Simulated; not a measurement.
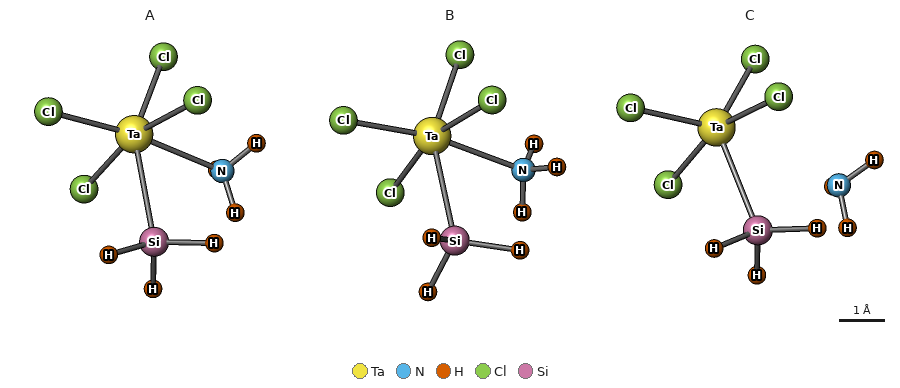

3 geometries from one relaxation of TaSiNH$_{6}$Cl$_{4}$, in shuffled order. A ball-and-stick model, seen at a tilt.

The run was meant to prepare an end point of a later path (reaction) calculation, from a guessed geometry; whether the relaxed structure still is that end point isn't judged here.

Computed with RHF/def2-SVP. Set-up: no spin polarisation; force threshold 0.03 eV/Å; at most 50 steps.

### Order the frames from highest to lowest energy.

C, A, B. They are steps 0, 7, 31, at +0.712 eV, +0.027 eV relative to the last. Over 26 accepted moves (31 points after the start) the energy falls by 0.712 eV. Largest force component: 1 eV/Å at the start, 0.019 eV/Å at the end. The line search rejected the trial steps at points 6, 11, 16, 19, 20 of the run, counted from 0. The forces were under the threshold at step 21 (counted from 0), but the run went on from there. The largest move after the best rigid fit is that of an H atom, 1.01 Å. Largest moves by element: H 1.01 Å, Cl 0.68 Å, Ta 0.51 Å, N 0.51 Å, Si 0.35 Å. Near-neighbour distances that change, for instance: N–Ta 3.346 → 2.385 Å, H–Ta 3.864 → 2.949 Å, H–Ta 3.816 → 2.908 Å, H–Ta 3.784 → 2.877 Å. New bonds form, among them: N–Ta (3.35 → 2.39 Å). Among the angles between lasting bonds that change: Cl–Ta–Si 129.0° → 152.3°, Cl–Ta–Si 109.7° → 94.6°, Cl–Ta–Cl 121.2° → 112.8°. Among other motions, groups turn about Si–Ta by about 35°.

Limits of the set-up: the start holds two separate molecules, 2.4 Å apart at their closest, whose relative position is a soft coordinate and is computed without a dispersion correction; Hartree-Fock leaves out electron correlation.

A run of the calculation behind this (13 atoms in its input) took 2.1 min of wall time on 4 threads of Arm Neoverse V1, with a peak memory of 0.57 GiB. Launch command: `dft run input.yaml --threads 4 --pin off --max-ram 5120MiB --backend cpu --events-out ev --progress --plain --runs-dir out`. The host was shared, and the program was a development build.
